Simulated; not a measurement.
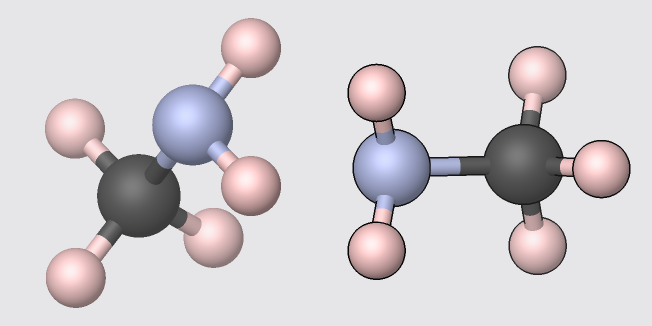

Two views of one molecule. Colours: nitrogen light blue, carbon dark grey, hydrogen pink.

Description:

Formula CH₅N. This geometry has Cs symmetry. Coordination: 1 N trigonal pyramidal; 1 C tetrahedral.

The parts below concern this one geometry. Atoms keep their numbers from picture to picture. Computed geometry: PBE0-D4/def2-TZVP optimisation.

Shape

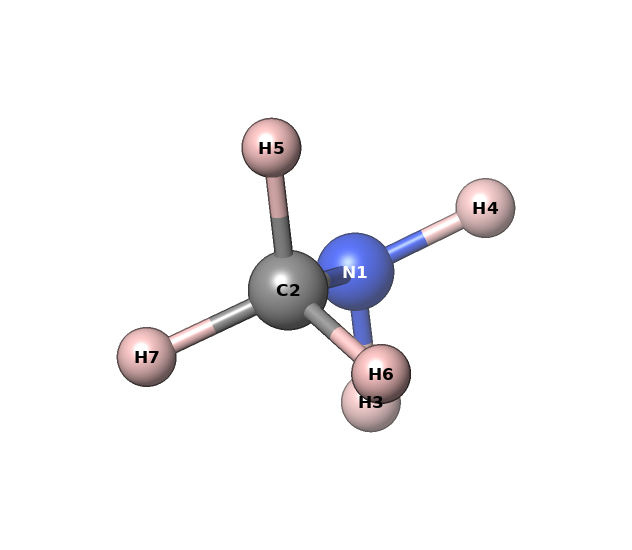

N1 lies behind C2. The molecule seen a little off the C2–N1 bond, C2 in front. Distant atoms are faded towards the background colour.

What is the torsion angle H5–C2–N1–H3? The sign is positive where the front bond must turn clockwise to cover the back bond.

Answer. 180°, antiperiplanar (anti).

Electronic properties

Properties computed with RKS PBE0-D4/def2-TZVPP.

Give the HOMO energy (Kohn–Sham orbital) at this level.

Answer. −6.79 eV.

Estimate the HOMO–LUMO gap.

Answer. 7.96 eV.

What is the dispersion correction?

Answer. −4.4 kJ/mol.

Vibrations

Harmonic vibrations computed with RKS PBE0-D4/def2-TZVP at a stationary point of the same level.

List the wavenumbers.

Answer. 15 modes: 305, 832, 975, 1090, 1169, 1347, 1452, 1490, 1512, 1664, 2987, 3081, 3120, 3532, 3612 cm⁻¹.

Thermal motion

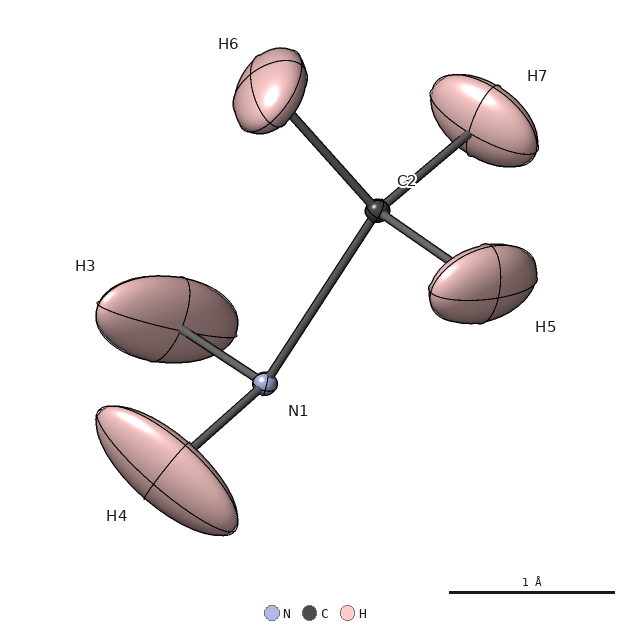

Displacement ellipsoids at the 50 % level, enlarged 1.5 times, from the internal vibrations of the free molecule (harmonic, no overall translation or rotation; no half-axis is drawn under 0.075 Å). Vibrations computed with RKS PBE0-D4/def2-TZVP. Temperature: 600 K.

List U_eq and the three principal root-mean-square amplitudes for each kind of atom.

```json
{"atom": "N1", "U_eq (Å²)": "0.00046", "rms amplitudes (Å)": "0.016, 0.020, 0.027"}
{"atom": "C2", "U_eq (Å²)": "0.00050", "rms amplitudes (Å)": "0.018, 0.018, 0.029"}
{"atom": "H3, H4", "U_eq (Å²)": "0.0252", "rms amplitudes (Å)": "0.067, 0.121, 0.238"}
{"atom": "H5, H7", "U_eq (Å²)": "0.0156", "rms amplitudes (Å)": "0.072, 0.115, 0.168"}
{"atom": "H6", "U_eq (Å²)": "0.0136", "rms amplitudes (Å)": "0.073, 0.115, 0.149"}
```

Dipole moment

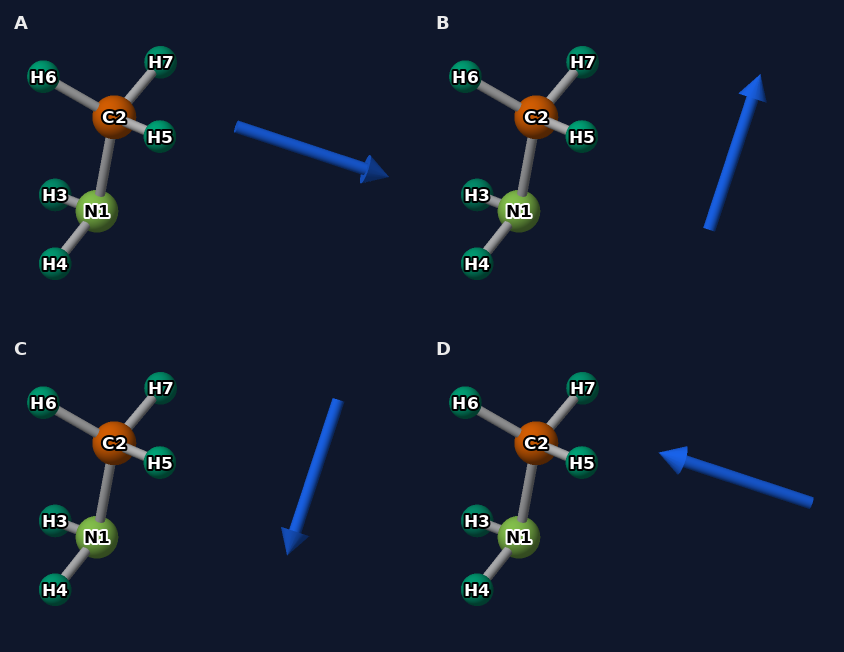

The same molecule four times, each with an arrow. Properties computed with RKS PBE0-D4/def2-TZVP.

Which arrow points along the dipole moment, from the negative to the positive end?

Answer. D. The dipole moment is 1.35 D; it points from the side of N1, H5, H7 to the side of H6 (the outermost atoms at the two ends).

Wall times with 7 atoms in the input: PBE0-D4/def2-TZVPP, 1.5 s; PBE0-D4/def2-TZVP relaxation, 8.5 s; PBE0-D4/def2-TZVP vibrational analysis, 34 s. They ran on 4 threads of Intel Xeon at 2.5 GHz. Launch command: `dft run in.yaml --threads 4 --pin off --events-out ev --progress --plain --max-ram 9574MiB`. This isn't a like-for-like benchmark. The hosts were shared, and the program was a development build.
